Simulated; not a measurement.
# Sc3BP2: from a guess to a relaxed structure, part 3 of 4

Where does this trial cell of Sc3BP2 go when cell and atoms are let free?

DFT PBE, scalar-relativistic, plane waves, PAW.

## Step 4: Spin check on a coarse mesh

Input file input.yaml:

```yaml
crystal:
  lattice:
    - [4.9300400302, 0.0, 0.0]
    - [0.0, 4.9300400302, 0.0]
    - [0.0, 0.0, 4.9123458025]
  atoms:
    - { symbol: Sc, position: [0.0, 0.0, 0.0], spin: 1.0 }
    - { symbol: Sc, position: [0.0, 0.0, 0.5], spin: 1.0 }
    - { symbol: Sc, position: [0.5, 0.5, 0.0], spin: 1.0 }
    - { symbol: B, position: [0.5, 0.5, 0.5] }
    - { symbol: P, position: [0.0, 0.5, 0.5] }
    - { symbol: P, position: [0.5, 0.0, 0.5] }
basis:
  ecutwfc: 420
kpoints:
  mp_grid: { grid: [4, 4, 4] }
hamiltonian:
  xc: pbe
scf:
  occupations: { method: gaussian, width: 0.1 }
  lower_state_search: "off"
output:
  forces: true
  stress: true
  eigenvalues: true
  populations: true
magnetization:
  spin_polarized: true
```

Launch:

```
$ dft run input.yaml --threads 1 --pin off --max-ram 2560MiB --backend cpu --events-out ev --progress --plain --runs-dir out
```

Log, cut to the lines that bear on the results:

```text
[...]
SCF converged after 17 iterations
Magnetization: 0.6955 μB (23.3477 up, 22.6523 down)
Absolute magnetization: 0.7506 μB (∫|ρ↑−ρ↓|, with the PAW one-centre terms)
Spin contamination: 0.0148 ħ² per cell (⟨S²⟩ above its minimum at these occupations)
[...]
        0.000000       0.013149       0.000000
        0.000000       0.000000       0.063300
  P = ⅓ Tr σ = 0.0299 GPa (0.299 kbar)
--- Band table (eV; the first three rows and the last of 36) ---
[...]
--- Löwdin populations: 6 sites ---
  site symbol       q [e]    m [muB]
     0     Sc     10.5728     0.4261
     1     Sc     10.7939     0.2052
     2     Sc     10.2979     0.0944
     3      B      3.6579    -0.0072
     4      P      5.1952    -0.0155
     5      P      5.1952    -0.0155
  spilling = 0.006243 (of n_electrons = 46.000000)
```

Wall time 18 s (1 thread of Intel Xeon at 2.70GHz, shared host); peak memory 0.46 GiB.

Per atom:

| atom | moment in the atom's sphere (μB) | Löwdin electrons |
| --- | --- | --- |
| Sc1 | 0.28 | 10.57 |
| Sc2 | 0.14 | 10.79 |
| Sc3 | 0.05 | 10.30 |
| B4 | 0.00 | 3.66 |
| P5 | -0.01 | 5.20 |
| P6 | -0.01 | 5.20 |

The Löwdin counts miss 0.29 of the 46 electrons, which the atomic orbitals do not span, so they are no charges.

The same cell is solved with trial moments on Sc. The largest site moment that stays is 0.28 μB and the cell's total 0.70 μB. The workflow keeps spin only above 0.25 μB on a site, so spin is kept from here on.

## Step 5: Relaxation on the finer mesh

The end of the coarse run is made exact in the group found at a tolerance of 0.06 Å and reduced to its primitive cell.

Input file input.yaml:

```yaml
crystal:
  lattice:
    - [4.9300400302, 0.0, 0.0]
    - [0.0, 4.9300400302, 0.0]
    - [0.0, 0.0, 4.9123458025]
  atoms:
    - { symbol: Sc, position: [0.0, 0.0, 0.0], spin: 0.31 }
    - { symbol: Sc, position: [0.0, 0.0, 0.5], spin: 0.15 }
    - { symbol: Sc, position: [0.5, 0.5, 0.0] }
    - { symbol: B, position: [0.5, 0.5, 0.5] }
    - { symbol: P, position: [0.0, 0.5, 0.5] }
    - { symbol: P, position: [0.5, 0.0, 0.5] }
basis:
  ecutwfc: 420
kpoints:
  mp_grid: { grid: [8, 8, 8] }
hamiltonian:
  xc: pbe
scf:
  occupations: { method: gaussian, width: 0.1 }
output:
  forces: true
  stress: true
  eigenvalues: true
  populations: true
  write_density: true
  write_potential: true
  elf: true
  volumetric_format: npy
magnetization:
  spin_polarized: true
relax:
  adjacent_minimum: "off"
  f_tol: 0.01
  max_steps: 80
  cell: { stress_tol: 0.05 }
```

Launch:

```
$ dft run input.yaml --threads 1 --pin off --max-ram 2560MiB --backend cpu --events-out ev --progress --plain --runs-dir out
```

Log:

```text
Warning: RAYON_NUM_THREADS=1 ignored (pool sized by the plan → 1); use --threads N
Engine: dft, x86_64-unknown-linux-gnu
Pseudopotentials: kind: paw
Pseudopotential: Sc, paw, valence charge 11, recommended cutoff 420 eV (normal), Sc.paw
Pseudopotential: B, paw, valence charge 3, recommended cutoff 420 eV (normal), B.paw
Pseudopotential: P, paw, valence charge 5, recommended cutoff 420 eV (normal), P.paw
Functional definition: PBE
  parameter kappa = 0.804
  parameter beta = 0.06672455060314922
  exchange = pbe_x(kappa = kappa, mu = beta*pi^2/3)
  correlation = pbe_c(beta = beta)
Crystal: 6 atoms, lattice volume = 119.396 Å³
Basis set: ecut = 420 eV, 2325 PW (Γ), exchange–correlation on 72×72×72 points (8 copies of the dense FFT grid, shifted against one another)
Bands: 30, of which v1, the nominal top of the filled ones, is band 23 counted from 1 (22 counted from 0)
Symmetry: 16 space group operations
Space group: P4/mmm (ITA 123), of the structure as read, at distance tolerance 4.9e-5 Å
Magnetic group: BNS 123.339 (UNI 999), of the structure as read, at distance tolerance 4.9e-5 Å
k-points: 75 of 512
Non-local potential: Sc, projectors of the file, l = 0: 3, l = 1: 2, l = 2: 3, l = 3: 1
Non-local potential: B, projectors of the file, l = 0: 2, l = 1: 2, l = 2: 1
Non-local potential: P, projectors of the file, l = 0: 2, l = 1: 2, l = 2: 2
PAW form: soft (Blöchl's): semilocal exchange-correlation on the pseudo side does not see the compensation charge
PAW one-centre angular grid: Sc, 590 points (default); XC on 64 Gauss nodes
PAW one-centre angular grid: B, 110 points (default); XC on 64 Gauss nodes
PAW one-centre angular grid: P, 110 points (default); XC on 64 Gauss nodes
Initial density: superposition of atomic densities (chi_scale 0.1, normalization cell, long waves kept (reshape's long-wave potential 0.01 eV rms))
Starting moments: Σ|m| = 0.46 μB on 2 of 6 sites
Initial wavefunctions: pseudopotential atomic-orbital guess
Functional: x = pbe(κ = 0.804, μ = 0.2195149727645171), c = pbe(β = 0.06672455060314922)
SCF iter   1: F=—  HF=-8070.227588 eV  |F-HF|=—  |Δ(HF+E_count)|=         —  Δρ=2.75e-2 (↑2.67e-2 ↓2.75e-2)  dr2=7.50e0  dr2_m=7.31e-3  M=0.330 μB ∫|m|=0.361 μB  β_m=0.30  ethr=3.10e-3  ⟨swp⟩=7.0  Hψ=21325  notcnv=0
Mixer restart at iter 1: flushing history
preconditioner: auto → Kerker (q_TF=auto, 2.327 Å⁻¹)  [metal: Δε(μ)=0.007 eV  Ē_g=5.351 eV  σ=0.100 eV  W_gap=0.04  n_scr=26 (ndim 8)  ℏωp=15.9 eV  f_vac=0.000  D(μ)=4.76/eV (n_scr^D=32)]
spin=Collinear: Kerker preconditioning applied to the charge; magnetization (m = ρ↑ − ρ↓) channel mixes plain (no charge-response kernel on spin).
SCF iter   2: F=—  HF=-8071.399315 eV  |F-HF|=—  |Δ(HF+E_count)|=    1.17e0  Δρ=1.88e-2 (↑1.80e-2 ↓1.88e-2)  dr2=3.81e0  dr2_m=4.83e-3  M=0.332 μB ∫|m|=0.354 μB  β_m=0.58  ethr=3.10e-3  ⟨swp⟩=2.6  Hψ=7784  notcnv=0  defer=184
SCF iter   3: F=—  HF=-8071.736959 eV  |F-HF|=—  |Δ(HF+E_count)|=   3.38e-1  Δρ=6.08e-3 (↑6.08e-3 ↓5.66e-3)  dr2=2.59e-1  dr2_m=7.20e-4  M=0.302 μB ∫|m|=0.327 μB  β_m=0.67  ethr=3.10e-3  ⟨swp⟩=3.5  Hψ=9373  notcnv=0  defer=194
SCF iter   4: F=—  HF=-8071.730914 eV  |F-HF|=—  |Δ(HF+E_count)|=         —  Δρ=2.01e-3 (↑2.01e-3 ↓1.98e-3)  dr2=2.30e-2  dr2_m=2.43e-4  M=0.318 μB ∫|m|=0.344 μB  β_m=0.67  ethr=5.64e-4  ⟨swp⟩=3.4  Hψ=9556  notcnv=0  defer=185
Mixer restart at iter 4: flushing history
SCF iter   5: F=—  HF=-8071.748340 eV  |F-HF|=—  |Δ(HF+E_count)|=   1.74e-2  Δρ=1.10e-3 (↑9.65e-4 ↓1.10e-3)  dr2=7.76e-3  dr2_m=9.81e-5  M=0.329 μB ∫|m|=0.356 μB  β_m=0.84  ethr=5.00e-5  ⟨swp⟩=2.1  Hψ=5947  notcnv=0  defer=186
SCF iter   6: F=—  HF=-8071.751283 eV  |F-HF|=—  |Δ(HF+E_count)|=   2.94e-3  Δρ=6.62e-4 (↑6.62e-4 ↓5.03e-4)  dr2=2.25e-3  dr2_m=2.60e-5  M=0.346 μB ∫|m|=0.375 μB  β_m=0.77  ethr=1.69e-5  ⟨swp⟩=2.1  Hψ=5928  notcnv=0  defer=186
SCF iter   7: F=—  HF=-8071.751009 eV  |F-HF|=—  |Δ(HF+E_count)|=   2.74e-4  Δρ=2.74e-4 (↑2.54e-4 ↓2.74e-4)  dr2=5.32e-4  dr2_m=1.70e-5  M=0.356 μB ∫|m|=0.386 μB  β_m=0.88  ethr=4.88e-6  ⟨swp⟩=2.1  Hψ=7563  notcnv=0  defer=186
SCF iter   8: F=—  HF=-8071.751162 eV  |F-HF|=—  |Δ(HF+E_count)|=   1.53e-4  Δρ=1.55e-4 (↑1.55e-4 ↓1.28e-4)  dr2=6.79e-5  dr2_m=1.30e-5  M=0.365 μB ∫|m|=0.398 μB  β_m=0.94  ethr=1.16e-6  ⟨swp⟩=2.5  Hψ=6163  notcnv=0  defer=186
SCF iter   9: F=—  HF=-8071.751271 eV  |F-HF|=—  |Δ(HF+E_count)|=   1.09e-4  Δρ=1.04e-4 (↑8.69e-5 ↓1.04e-4)  dr2=1.27e-5  dr2_m=7.63e-6  M=0.376 μB ∫|m|=0.410 μB  β_m=0.97  ethr=1.48e-7  ⟨swp⟩=2.5  Hψ=7906  notcnv=0  defer=186
SCF iter  10: F=—  HF=-8071.751300 eV  |F-HF|=—  |Δ(HF+E_count)|=   2.87e-5  Δρ=7.63e-5 (↑7.63e-5 ↓5.58e-5)  dr2=4.03e-6  dr2_m=4.44e-6  M=0.385 μB ∫|m|=0.421 μB  β_m=0.98  ethr=2.77e-8  ⟨swp⟩=2.6  Hψ=8283  notcnv=0  defer=186
SCF iter  11: F=—  HF=-8071.751323 eV  |F-HF|=—  |Δ(HF+E_count)|=   2.27e-5  Δρ=5.60e-5 (↑5.60e-5 ↓4.39e-5)  dr2=3.28e-6  dr2_m=2.44e-6  M=0.395 μB ∫|m|=0.434 μB  β_m=0.99  ethr=8.76e-9  ⟨swp⟩=2.9  Hψ=8540  notcnv=0  defer=186
SCF iter  12: F=—  HF=-8071.751342 eV  |F-HF|=—  |Δ(HF+E_count)|=   1.90e-5  Δρ=2.59e-5 (↑2.59e-5 ↓1.87e-5)  dr2=1.39e-6  dr2_m=4.19e-7  M=0.411 μB ∫|m|=0.453 μB  β_m=1.00  ethr=7.12e-9  ⟨swp⟩=3.0  Hψ=8834  notcnv=0  defer=186
SCF iter  13: F=—  HF=-8071.751344 eV  |F-HF|=—  |Δ(HF+E_count)|=   2.73e-6  Δρ=7.87e-6 (↑5.53e-6 ↓7.87e-6)  dr2=2.43e-7  dr2_m=1.49e-8  M=0.418 μB ∫|m|=0.461 μB  β_m=1.00  ethr=3.02e-9  ⟨swp⟩=2.8  Hψ=8451  notcnv=0  defer=186
SCF iter  14: F=—  HF=-8071.751344 eV  |F-HF|=—  |Δ(HF+E_count)|=   1.60e-7  Δρ=4.00e-6 (↑4.00e-6 ↓3.00e-6)  dr2=7.50e-8  dr2_m=6.10e-9  M=0.419 μB ∫|m|=0.462 μB  β_m=1.00  ethr=5.29e-10  ⟨swp⟩=3.2  Hψ=9055  notcnv=0  defer=186
SCF iter  15: F=—  HF=-8071.751345 eV  |F-HF|=—  |Δ(HF+E_count)|=   3.73e-8  Δρ=8.83e-7 (↑8.83e-7 ↓8.03e-7)  dr2=4.04e-9  dr2_m=1.89e-10  M=0.420 μB ∫|m|=0.463 μB  β_m=0.94  ethr=1.63e-10  ⟨swp⟩=2.2  Hψ=7808  notcnv=0  defer=186
iter 16 did not close the SCF: its close was put off until two iterations running show no level that it waits for move by more than its bar (scf_convergence_deferred on its scf_iter line)
SCF iter  16: F=-8071.751345 eV  HF=-8071.751345 eV  |F-HF|=2.59e-10  |Δ(HF+E_count)|=   1.71e-9  Δρ=2.30e-7 (↑2.30e-7 ↓1.69e-7)  dr2=3.60e-10  dr2_m=4.69e-12  M=0.420 μB ∫|m|=0.463 μB  β_m=0.97  ethr=8.77e-12  ⟨swp⟩=13.8  Hψ=34127  notcnv=0
iter 17 did not close the SCF: its close was put off until two iterations running show no level that it waits for move by more than its bar (scf_convergence_deferred on its scf_iter line)
SCF iter  17: F=-8071.751345 eV  HF=-8071.751345 eV  |F-HF|=4.55e-11  |Δ(HF+E_count)|=  9.09e-13  Δρ=1.04e-7 (↑1.04e-7 ↓7.52e-8)  dr2=5.86e-11  dr2_m=5.02e-13  M=0.420 μB ∫|m|=0.463 μB  β_m=0.95  ethr=1.00e-12  ⟨swp⟩=4.8  Hψ=19862  notcnv=0
SCF iter  18: F=-8071.751345 eV  HF=-8071.751345 eV  |F-HF|=5.46e-12  |Δ(HF+E_count)|=  4.55e-12  Δρ=3.07e-8 (↑3.07e-8 ↓2.88e-8)  dr2=8.98e-12  dr2_m=4.91e-14  M=0.420 μB ∫|m|=0.463 μB  ethr=1.00e-12  ⟨swp⟩=5.0  Hψ=17777  notcnv=0
SCF 1 converged in 18 iterations: F = -8071.751345 eV  dr2 = 8.98e-12
relax step   1: F+E_penalty+E_count = -8071.75134452 eV  Δ(F+E_penalty+E_count) = +0.000e0 eV  max|allowed force component| = 3.279e-28 eV/Å  Δτ_max = 0.0000 Å  P = -0.468 GPa  Ω = 119.396 Å³  (18 SCF iters, accepted)
[... 24 lines left out ...]
relax step   2: F+E_penalty+E_count = -8071.75717059 eV  Δ(F+E_penalty+E_count) = -5.826e-3 eV  max|allowed force component| = 9.003e-29 eV/Å  Δτ_max = 0.0000 Å  P = -0.131 GPa  Ω = 118.522 Å³  energy of the carried Pulay correction = +2.036e-4 eV  (12 SCF iters, dr2 threshold 6.00e-7 eV, accepted)
[... 21 lines left out ...]
relax step   3: F+E_penalty+E_count = -8071.75836859 eV  Δ(F+E_penalty+E_count) = -1.198e-3 eV  max|allowed force component| = 7.895e-29 eV/Å  Δτ_max = 0.0000 Å  P = +0.005 GPa  Ω = 118.106 Å³  energy of the carried Pulay correction = +2.987e-4 eV  (12 SCF iters, dr2 threshold 6.00e-7 eV, accepted)
[... 14 lines left out ...]
relax step   4: F+E_penalty+E_count = -8071.75809854 eV  Δ(F+E_penalty+E_count) = +2.700e-4 eV  max|allowed force component| = 5.746e-29 eV/Å  Δτ_max = 0.0000 Å  P = +0.003 GPa  Ω = 118.106 Å³  stress off target by 4.35e-2 GPa  SCF on the basis re-selected at this cell (its energy is not comparable with the rows above)  (8 SCF iters)
basis re-selected at this cell: Δ(F+E_penalty+E_count) = +2.700e-4 eV, ΔP = -0.002 GPa vs the last step (what re-selecting the basis moved, of the pressure what is left beyond the Pulay correction that the steps carried, after the strain that the cell walked since its last selection, with what the two solves' SCF thresholds leave and, on support functions, any second-order correction that the steps lacked; it is no measure of the basis error at this ecutwfc). This SCF's stress stands 4.35e-2 GPa from its target on what of the cell is left free (relax.cell.stress_tol is 5.00e-2 GPa) and its largest allowed force component is 5.75e-29 eV/Å (relax.f_tol is 1.00e-2 eV/Å): within both
SCF converged after 8 iterations
Magnetization: 0.2713 μB (23.1356 up, 22.8644 down)
Absolute magnetization: 0.2990 μB (∫|ρ↑−ρ↓|, with the PAW one-centre terms)
Spin contamination: 0.0184 ħ² per cell (⟨S²⟩ above its minimum at these occupations)
Per-site moments (μB) at R_I (Å): [(0.10214020573998758, 1.0002939202503054), (0.05258991167313154, 1.0002939202503054), (0.021773219530673033, 1.0002939202503054), (-0.0017459167845755093, 1.0002939202503054), (-0.0042754065615419915, 1.0178012409551735), (-0.004275406561541952, 1.0178012409551735)]
Free energy (F): -8071.758099 eV
Harris-Foulkes:  -8071.758099 eV  (|F-HF|=1.46e-11)
Internal energy: -8071.731648 eV  (E = F + TS)
E sigma→0 (E₀):  -8071.744873 eV
Entropy (-TS):   -0.026451 eV (-4.409 meV/atom)
Fermi energy:    8.801127 eV
--- Per-component energies (eV) ---
  E_band       = -481.740914
  E_kinetic    = 968.935413
  E_local      = -3020.220538  (includes V_loc(G=0)·N_el)
  E_nonlocal   = 337.001454
  E_hartree    = 1074.098276
  E_xc         = -466.085655
  E_vxc        = -544.723852  (∫ρ·V_xc dr)
  E_paw        = -4086.736892  (= ΣΔE_a)
  E_vpaw       = -370.930101  (= ΣTr[D̂ρ^β])
  E_aug_tail   = 0.000038  (compensation charges beyond the density's cutoff)
  E_ewald      = -2878.723743
  E_smearing   = -0.026451  (= −TS)
  E_closure    = -0.000000  (closes the sum)
  Σ components = -8071.758099   (vs F -8071.758099, Δ=0.00e0)
--- Forces (eV/Å), atoms counted from 1 ---
  atom   1  Sc    -0.00000000     0.00000000     0.00000000
  atom   2  Sc    -0.00000000    -0.00000000     0.00000000
  atom   3  Sc     0.00000000    -0.00000000     0.00000000
  atom   4  B      0.00000000    -0.00000000     0.00000000
  atom   5  P      0.00000000     0.00000000     0.00000000
  atom   6  P     -0.00000000    -0.00000000     0.00000000
  max |Σ_I F_I| component: 7.18e-29 eV/Å
--- Stress (GPa, compression-positive) ---
       -0.017405       0.000000       0.000000
        0.000000      -0.017405       0.000000
        0.000000       0.000000       0.043470
  P = ⅓ Tr σ = 0.0029 GPa (0.029 kbar)
--- Band table (eV; the first three rows and the last of 150) ---
  k-point 0 ↑: bands = ["-41.2055", "-41.0768", "-39.3396", "-20.4408", "-19.9426", "-19.9426", "-19.7303", "-19.7303", "-19.6206", "-18.1041", "-18.1041", "-17.6337", "-2.7529", "-0.5382", "4.5125", "4.5125", "4.6073", "5.6911", "7.0022", "7.8433", "7.8433", "7.9649", "8.1751", "8.3741", "8.3741", "8.3895", "8.8832", "10.3502", "10.3502", "10.7274"]
[... 3 lines left out ...]
--- Relaxed structure (3 steps of the walk, 3 accepted, 1 SCFs on fresh bases) ---
  F+E_penalty+E_count = -8071.75809854 eV   max|allowed force component| = 5.746e-29 eV/Å   (the final SCF, on the basis selected at the relaxed cell)
  cell:  # Å, volume = 118.1059 Å³
    - [4.934793895540235, 0.0, 0.0]
    - [0.0, 4.934793895540235, 0.0]
    - [0.0, 0.0, 4.8499099163651165]
  atoms:
    - { symbol: Sc, position: [1.4369685798815429e-36, -2.416141859977816e-37, 0.0] }
    - { symbol: Sc, position: [3.6877954704924557e-37, -8.901575273602477e-38, 0.5] }
    - { symbol: Sc, position: [0.5, 0.5, 0.0] }
    - { symbol: B, position: [0.5, 0.5, 0.5] }
    - { symbol: P, position: [-6.99409485783052e-37, 0.5, 0.5] }
    - { symbol: P, position: [0.5, 6.358268052573201e-38, 0.5] }
--- Löwdin populations: 6 sites ---
  site symbol       q [e]    m [muB]
     0     Sc     10.5492     0.1573
     1     Sc     10.8148     0.0827
     2     Sc     10.3069     0.0449
     3      B      3.6419    -0.0035
     4      P      5.2012    -0.0078
     5      P      5.2012    -0.0078
  spilling = 0.006191 (of n_electrons = 46.000000)
```

Wall time 4.4 min (1 thread of Intel Xeon at 2.70GHz, shared host); peak memory 0.75 GiB.

Relaxation path:

```
step  energy from step 1 (eV/cell)  largest force component (eV/Å)  pressure (GPa)  volume (Å³)
   1                        0.0000                          0.0000           -0.47       119.40
   2                       -0.0058                          0.0000           -0.13       118.52
   3                       -0.0070                          0.0000            0.00       118.11
   4                       -0.0068                          0.0000            0.00       118.11
```

Step 1 is the start. Step 4 repeats the geometry before it on a plane-wave basis chosen anew for that cell, so its energy need not be comparable with the rows above.

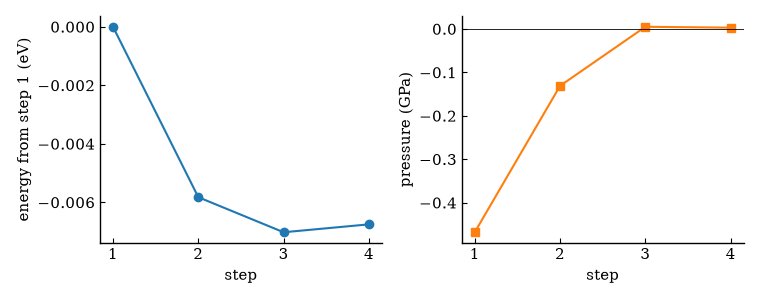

Energy and pressure along the relaxation.

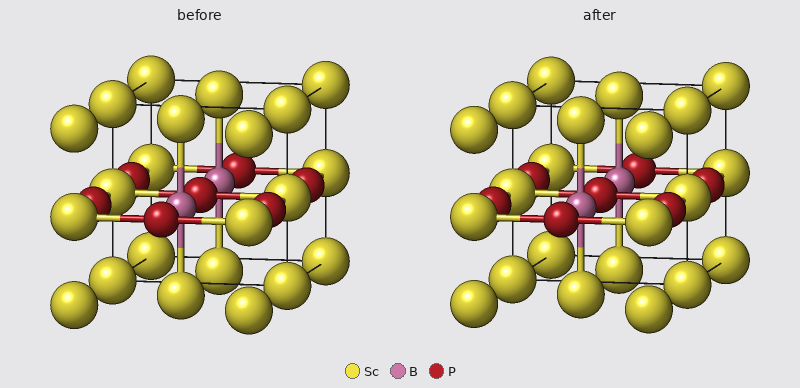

Before and after, at one scale. The change is too small to see at this scale.

|  | before | after | change |
| --- | --- | --- | --- |
| a (Å) | 4.930 | 4.935 | +0.1 % |
| b (Å) | 4.930 | 4.935 | +0.1 % |
| c (Å) | 4.912 | 4.850 | -1.3 % |
| volume (Å³/atom) | 19.90 | 19.68 | -1.1 % |
| shortest distance (Å) | 2.456 | 2.425 | -1.3 % |
| space group (0.01 Å) | P4/mmm | P4/mmm | same |

Forces and stress were held to the start's 16 operations: a distortion of lower symmetry was not tested.

Per atom:

```csv
atom,moment in the atom's sphere (μB),Löwdin electrons
Sc1,0.10,10.55
Sc2,0.05,10.81
Sc3,0.02,10.31
B4,0.00,3.64
P5,0.00,5.20
P6,0.00,5.20
```

The Löwdin counts miss 0.28 of the 46 electrons, which the atomic orbitals do not span, so they are no charges.

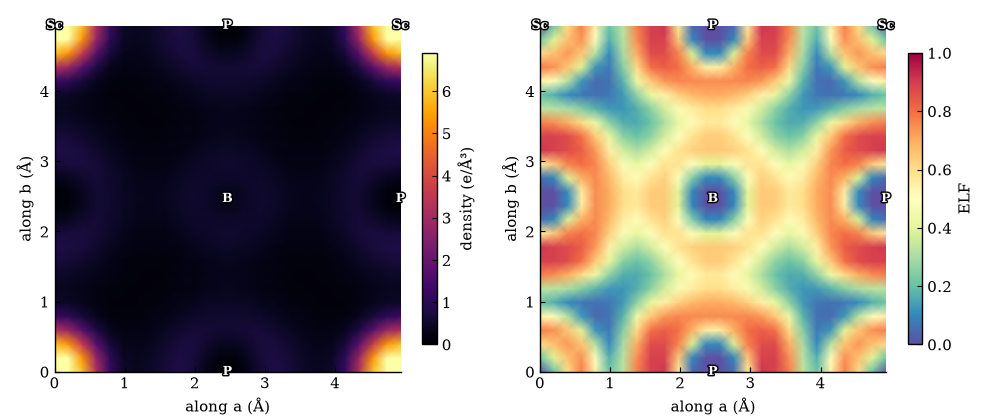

Density (left) and ELF (right) in a lattice plane of the grid's cell (edges 4.93 and 4.93 Å, at 0.500 of the third edge), which holds Sc and B and P. Only atoms in the plane are labelled. Both are smooth fields of the valence electrons: close to the nuclei they are not physical.

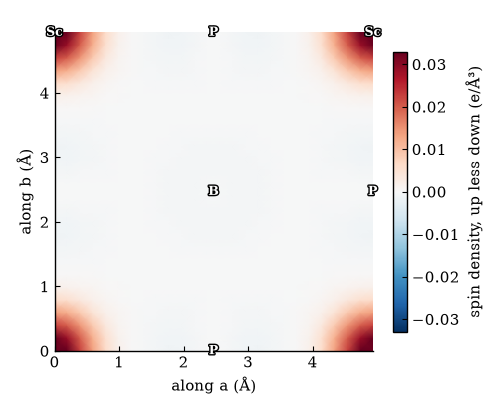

Spin density in a lattice plane of the grid's cell (edges 4.93 and 4.93 Å, at 0.500 of the third edge), which holds Sc and B and P.

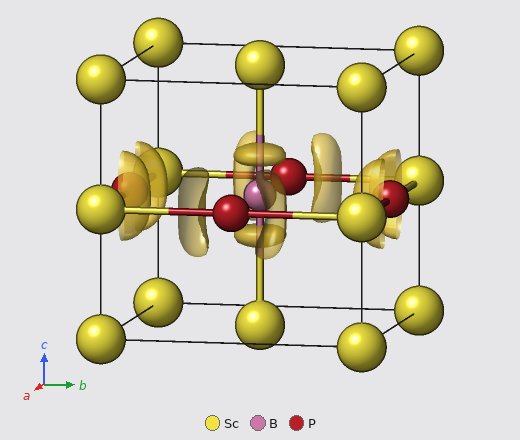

Surface of ELF = 0.84, drawn in one cell.

Outside the cores ELF peaks at 0.91 in the shell around P, 0.7 Å from P; 0.90 on the B–Sc line, 0.9 Å from B.

(Continued in part 4 of 4.)
